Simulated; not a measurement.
# bismuthene bilayer, AB: dipole of the cell against applied field, fitted and tested on a withheld row

System: bismuthene bilayer, AB, 4 Bi in the cell. Cell as run: a = 4.390, b = 4.390, c = 23.887 Å, angles 90.0, 90.0, 120.0°, 4 atoms. From the study “Bismuthene bilayer (AB) in a perpendicular field”.

Method: plane-wave DFT, PBE-D3(BJ), built-in PAW (set soft_1); response to a field along the normal, atoms held; PAW set soft_1. The program's warnings: xc potential rough in thin density. There is no gap over 0.03 eV, with or without the field. The field series itself is without spin-orbit coupling.

Results; the value marked ? is withheld:

```csv
applied field (V/Å),dipole of the cell (e·Å)
-0.2,?
-0.1,-0.0815
0,0.0000
0.1,0.0815
0.2,0.1630
0.35,0.2857
```

**Question.** Fit the rows given and predict the dipole of the cell at applied field = -0.2 V/Å.

**Law.** In a weak field the induced dipole is proportional to the field, so the points should lie on a straight line whose intercept is the permanent dipole. In symbols, p = c0 + c1 F, with dipole of the cell in e·Å.

**Fit.** Least squares on 5 rows: the means are 0.11 for F and 0.08974 for the value; the sums about the means are Sxx = 0.122 and Sxy = 0.099538. So c1 = Sxy/Sxx = 0.815885 and c0 = 0.08974 − c1 × 0.11 = -7.3770e-6.

```csv
applied field (V/Å),computed,fit,computed − fit
-0.1,-0.0815,-0.08160,0.00010
0,0.0000,-0.00001,0.00001
0.1,0.0815,0.08158,-0.00008
0.2,0.1630,0.16317,-0.00017
0.35,0.2857,0.28555,0.00015
```

The slope, 0.816 e Å²/V, is the response of the cell; times 14.40 eV Å it is a polarisability volume α of 11.7 Å³. Over the cell's area of 16.69 Å², 4πα/A = 8.85 Å, which in a slab model is d (1 − 1/ε).

**Prediction.** At applied field = -0.2 V/Å the law predicts -0.16318 e·Å. The computed value is -0.1630 e·Å, 0.00018 above the prediction (0.1 % of it). The row lies beyond the fitted rows, so this is an extrapolation. The miss is 1.6 times the rms residual of the fit, 0.00012.

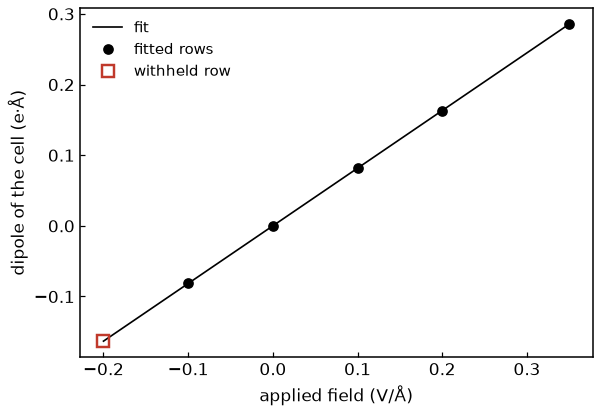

The rows, the fitted law and the withheld row.

Wall times in the study that this comes from, which may hold more runs than are used here (PBE-D3(BJ), Bi, 4 atoms, k-mesh 12×12×1, cutoff 420 eV), all on 4 threads of Arm Neoverse V1, shared host:

| run | runs | wall time |
| --- | --- | --- |
| SCF, bands and DOS | 2 | 22 to 23 s each |
| SCF and bands | 4 | 16 to 17 s each |

[Logs are printed without paths, hosts, clocks, repeated set-up lines and the standing remarks that a program may print on its own settings, such as how far it seeks lower states.]

[Hosts, paths, dates, database ids (printed as entryN), source tags and the programs' standing remarks are cut or masked in the printed files.]

[Maps of the electrostatic potential energy from the program leave out the sawtooth potential of an applied field or a dipole correction, so their vacuum need not be flat; planar profiles and work functions include it.]
